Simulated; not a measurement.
# Mn3Co: the cost of one run

Computed with an electronic-structure code (DFT PBE, scalar-relativistic, plane waves, PAW, unless a step's input says otherwise).

## 1. The structure to begin with

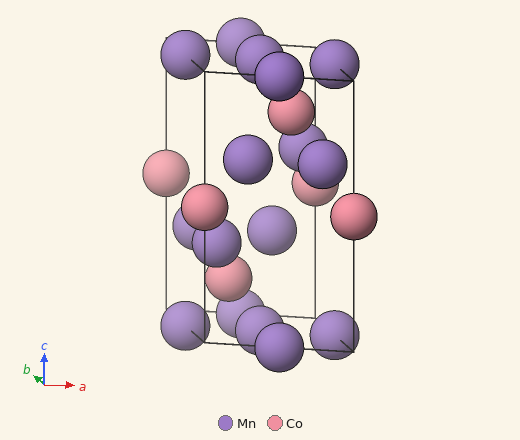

Start, viewed slightly off an axis; manganese light purple, cobalt pink. Atoms on the faces are drawn again on the opposite ones. The cell drawn here is the conventional one.

Coordinates:

```
CELL_PARAMETERS angstrom
2.37963 1.37388 2.84654
-2.37963 1.37388 2.84654
0.00000 -2.74776 2.84654
ATOMIC_POSITIONS crystal
Mn 0.50000 0.50000 0.00000
Mn 0.00000 0.50000 0.50000
Mn 0.50000 0.00000 0.50000
Co 0.50000 0.50000 0.50000
```

The cell is invented: random cell by space group and Wyckoff sites (R-3m, No. 166). Lengths come from tabulated atomic sizes and are only a guess.

## 2. The guess as it stands, on a coarse mesh

Contents of input.yaml:

```yaml
crystal:
  lattice:
    - [2.37962619, 1.37387782, 2.84654333]
    - [-2.37962619, 1.37387782, 2.84654333]
    - [0.0, -2.74775565, 2.84654333]
  atoms:
    - { symbol: Mn, position: [0.5, 0.5, 0.0], spin: 4.0 }
    - { symbol: Mn, position: [0.0, 0.5, 0.5], spin: -4.0 }
    - { symbol: Mn, position: [0.5, 0.0, 0.5], spin: 4.0 }
    - { symbol: Co, position: [0.5, 0.5, 0.5], spin: -3.0 }
basis:
  ecutwfc: 420
kpoints:
  mp_grid: { grid: [6, 6, 6] }
hamiltonian:
  xc: pbe
scf:
  occupations: { method: gaussian, width: 0.1 }
  lower_state_search: "off"
output:
  forces: true
  stress: true
  eigenvalues: true
  populations: true
magnetization:
  spin_polarized: true
```

Run with:

```console
dft run input.yaml --threads 4 --pin off --max-ram 8192MiB --backend cpu --events-out ev --progress --plain --runs-dir out
```

Q: Estimate wall time and peak memory on 4 threads of Intel Xeon 6975P-C (Granite Rapids), shared host.

About 6 s, with a peak of 0.62 GiB.
